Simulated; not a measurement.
# ScAs (model cell, started as CsCl type): following an unstable mode, part 3 of 3

Aim: this structure of ScAs (model cell, started as CsCl type) is to be tested for unstable modes, and one is followed downhill.

DFT PBE, scalar-relativistic, plane waves, PAW; PAW set soft_1.

So far. Step 5 (Energy along the mode, all amplitudes (two of the runs …): The lowest of the steps tried is at 0.32 Å, 27.5 meV/atom below the parent; the bottom of the well need not coincide with a step. Step 7 (The new phase in its own primitive cell): The forces vanish by symmetry and the pressure is 0.002 GPa, within the tolerances set. The cell now holds 20.51 Å³/atom. The relaxed cell has a = 3.982, c = 5.976 Å (conventional setting).

The structure was built from a prototype and need not be the compound's stable phase.

**8. Modes of the new phase, k-mesh 12×12×8**

A relaxed structure may still be a saddle point, so its zone-centre modes are computed. No field response is asked, since the mesh shows no gap.

Contents of input.yaml:

```yaml
crystal:
  lattice:
    - [3.9819389677, 0.0, 0.0]
    - [-1.9909694839, 3.4484603023, 0.0]
    - [0.0, 0.0, 5.97550155]
  atoms:
    - { symbol: Sc, position: [0.3333333333, 0.6666666667, 0.75] }
    - { symbol: Sc, position: [0.6666666667, 0.3333333333, 0.25] }
    - { symbol: As, position: [0.0, 0.0, 0.0] }
    - { symbol: As, position: [0.0, 0.0, 0.5] }
kpoints:
  mp_grid: { grid: [12, 12, 8] }
hamiltonian:
  xc: pbe
  pseudopotentials: { kind: paw, paw: { folder: soft_1 } }
scf:
  occupations: { method: methfessel_paxton, width: 0.2 }
output:
  eigenvalues: true
phonons:
  method: dfpt
```

Started as:

```sh
$ dft run input.yaml --threads 4 --pin off --max-ram 10240MiB --backend cpu --events-out ev --progress --plain --runs-dir out
```

Numbers of over 12 decimals in the logs are rounded to 6 here.

The log of the run:

```text
[...]
Crystal: 4 atoms, lattice volume = 82.053 Å³
Basis set: ecut = 420 eV, 1591 PW (Γ), exchange–correlation on 54×54×80 points (8 copies of the dense FFT grid, shifted against one another)
Bands: 32, of which v1, the nominal top of the filled ones, is band 26 counted from 1 (25 counted from 0)
Symmetry: 24 space group operations
k-points: 320 of 1152 (irreducible under 2 space group operations, time reversal used)
[...]
SCF iter   1: F=—  HF=-13989.260645 eV  |F-HF|=—  |Δ(HF+E_count)|=         —  Δρ=4.24e-2  dr2=1.94e0  ethr=3.10e-3  ⟨swp⟩=5.0  Hψ=33300  notcnv=0
[...]
SCF iter  12: F=-13988.765878 eV  HF=-13988.765878 eV  |F-HF|=9.09e-12  |Δ(HF+E_count)|=  7.28e-12  S|Δr|=    0.00e0  Δρ=1.74e-8  dr2=1.77e-13  ethr=1.00e-12  ⟨swp⟩=7.1  Hψ=44617  notcnv=0
SCF 1 converged in 12 iterations: F = -13988.765878 eV  dr2 = 1.77e-13
[...]
DFPT response loops at Γ: preconditioner auto → Kerker (q_TF=auto, 2.529 Å⁻¹) (partly filled bands, converged f_vac=0.000); β = 1.00, the filter's whole step (`scf.mixing.beta` (0.50) is not read by the response loops under this deck's `scf.mixing.preconditioner`; to damp them name `kerker` or `kerker_dos`, under which they read `scf.mixing.beta`, and type it under 1.00, their step now; both keys bind the ground state too); Broyden in place of MSR1
SCF converged after 12 iterations
[...]
Free energy (F): -13988.765878 eV
[...]
Internal energy: -13988.770803 eV  (E = F + TS)
E sigma→0 (E₀):  -13988.767109 eV
Entropy (-TS):   0.004925 eV (1.231 meV/atom)
Fermi energy:    11.409292 eV
[...]
--- Band table (eV; the first three rows and the last of 320) ---
  k-point 0: bands = [... 22 lower, 8.5995, 10.3229, 10.3229, 11.7217, 11.8489, 11.8489, 11.9637, 11.9637, ... 2 higher]
  k-point 1: bands = [... 22 lower, 8.6323, 10.1501, 10.1501, 11.5616, 12.0290, 12.0290, 12.0570, 12.0570, ... 2 higher]
  k-point 2: bands = [... 22 lower, 8.7319, 9.8020, 9.8020, 10.8581, 12.2165, 12.2165, 12.4798, 12.4798, ... 2 higher]
  k-point 319: bands = [... 22 lower, 8.2253, 8.2253, 8.9723, 8.9723, 12.0474, 12.0474, 13.2549, 13.2549, ... 2 higher]
--- Phonons (Γ-DFPT): 4 representative perturbations + reference, on 320 of 1152 k-points (Σ response iterations 12) ---
  k mesh reduced under 2 symmetry operations, with k and −k counted as one. Each operation leaves every solved perturbation unchanged. A smaller set is not used because it would not reduce the number of displacements times k-points to solve
  ASR residual: 8.915e-6 → 0.000e0 eV/Å²; symmetrization residual: 1.862e-6 eV/Å²
  ASR residual per site (eV/Å²): 6.86e-6 6.86e-6 8.92e-6 8.92e-6
  Γ frequencies (cm⁻¹): 0.00 0.00 0.00 163.15 163.15 196.94 196.94 200.64 202.67 241.79 283.51 283.51
  non-analytic LO–TO correction: not included (Born effective charges unavailable; polar crystals: no LO–TO splitting at Γ)
```

It took 93 s on 4 threads of Arm Neoverse V2, shared host; peak memory 3 GiB.

Numbers from this step:

```yaml
sum_rule_residual_before_enforcement: 8.92e-6 eV/Å²
point_group: 6/mmm
highest_optical_mode_at_the_zone_centre_no_lo_to_term: 283.5 cm⁻¹
lowest_optical_zone_centre_mode: 163.2 cm⁻¹
```

Patterns of degenerate modes are one choice out of their space. The modes at Γ (shares of kinetic energy by element, %):

```
mode  frequency (cm⁻¹)  symmetry  Sc %  As %
   1               0.0  acoustic    37    63
   2               0.0  acoustic    38    62
   3               0.0  acoustic    38    62
   4             163.2       E2u     0   100
   5             163.2       E2u     0   100
   6             196.9       E2g   100     0
   7             196.9       E2g   100     0
   8             200.6       B2u     0   100
   9             202.7       A2u    62    38
  10             241.8       B1g   100     0
  11             283.5       E1u    62    38
  12             283.5       E1u    62    38
```

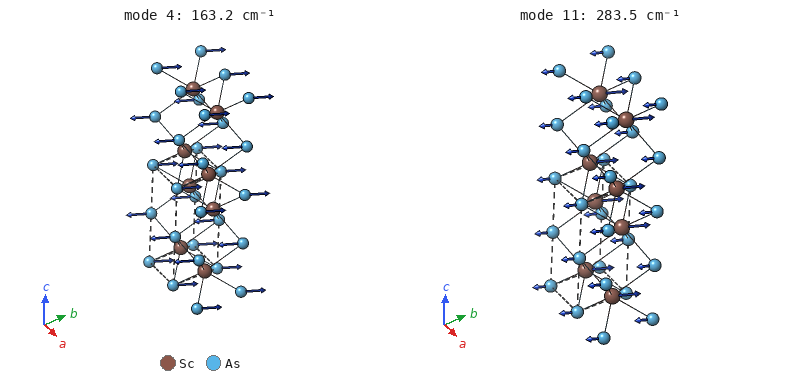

Displacement patterns of modes 4 and 11 at Γ; arrows are exaggerated. Bonds to atoms that aren't drawn are left out. 2×1×2 cells are drawn. Some periodic images of atoms are drawn too.

Before it was imposed, the acoustic sum rule was missed by 8.9e-6 eV/Å². Small misses are needed for a sound result but don't prove that mesh and cutoff are converged. The lowest optical mode is real, 163 cm⁻¹.

**9. Outcome**

| Property | Result |
| --- | --- |
| unstable mode of the parent | q = (0, 0, -0.5), 139i cm⁻¹ |
| depth at the lowest point sampled | 27.5 meV/atom |
| largest atomic shift at that point | 0.32 Å |
| space group reached (within 0.01 Å) | P6_3/mmc |
| energy gained over the parent (first relaxation, on the mesh of the frozen mode) | 320 meV/atom |
| volume per atom, phase reached | 20.5 Å³ |
| lowest optical zone-centre mode, phase reached | 163 cm⁻¹ |
| highest optical mode at the zone centre (no LO-TO term), phase reached | 284 cm⁻¹ |

In words: Along this mode the structure falls into P6_3/mmc, 320 meV/atom below the parent. At the parent's cell the well is 27.55 meV/atom deep on the steps tried, with its lowest point at a shift of 0.32 Å. Relaxing atoms and cell changes the gain by +292.09 meV/atom against the lowest step (energies at zero smearing). Most of the total comes from this relaxation. The new phase has no imaginary mode at the zone centre of its cell; other wavevectors were not checked. Of the 4 patterns followed to their end from this parent, this one reaches the lowest energy. Each path keeps the symmetry of its pattern, so a lower phase may lie along a pattern not tried. With no gap, or one that is small against the smearing, the frequencies hang on the k mesh and the smearing, most of all near Kohn anomalies. The starting cell was built on a prototype and not taken from a measurement, so the phase need not exist.

[Logs are printed without paths, hosts, clocks, repeated set-up lines and the standing remarks that a program may print on its own settings, such as how far it seeks lower states.]

[Hosts, paths, dates, database ids (printed as entryN), source tags and the programs' standing remarks are cut or masked in the printed files.]
